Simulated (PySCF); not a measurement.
Molecule: C₆H₄BrNO₂, SMILES O=[N+]([O-])c1ccccc1Br.

```xyz
14

O      2.5550    -0.0579     1.7829
N      2.1676    -0.5075     0.7317
O      2.7883    -1.2586     0.0125
C      0.8117    -0.1497     0.2937
C      0.0926    -1.1485    -0.3605
C     -1.2131    -0.9142    -0.7701
C     -1.7875     0.3362    -0.5451
C     -1.0595     1.3428     0.0817
C      0.2483     1.1127     0.5169
Br     1.1708     2.5464     1.3007
H      0.5870    -2.1050    -0.5343
H     -1.7784    -1.7044    -1.2676
H     -2.8114     0.5382    -0.8672
H     -1.4987     2.3292     0.2390
```

Simulated rotational absorption lines between 6 and 18 GHz at 3 K: rigid rotor with the equilibrium constants and dipole of one optimised conformer (PBE0-D3(BJ)/def2-SVP, PySCF 2.14.0), commonest isotopes; no centrifugal distortion, hyperfine structure, internal rotation or nuclear-spin weights; lines within 1 MHz of each other are summed. Lines of different type are drawn apart.

### What are the rotational constants, and what kind of rotor is it?

Rotational constants A, B, C = 1.264, 0.9120, 0.5449 GHz; Ray's κ = 0.02, an asymmetric top midway between the limits.

### Which dipole components drive the lines?

|μa|, |μb|, |μc| = 1.85, 4.17, 0.04 D; b-type lines carry 83 % of the intensity in this range.

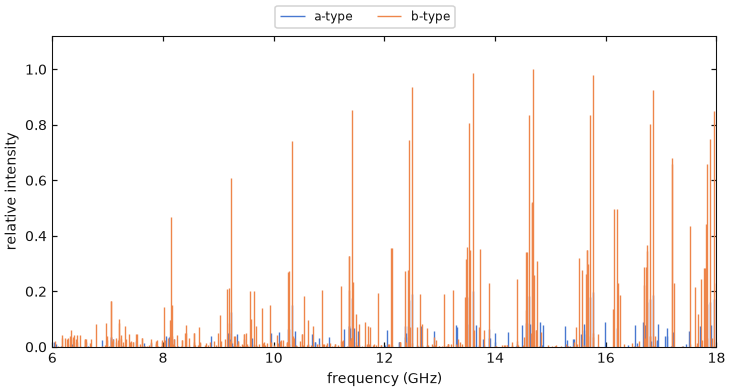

Note: coarse grid, loose stop and no frequency check, small forces are noise and the end may be a saddle.

Run time: the PBE0-D3(BJ)/def2-SVP geometry optimisation behind this (14 atoms in its input) took 4.8 min (wall time) on one thread of Arm Neoverse V1, with a peak memory of 0.83 GiB. The host was shared with other jobs.
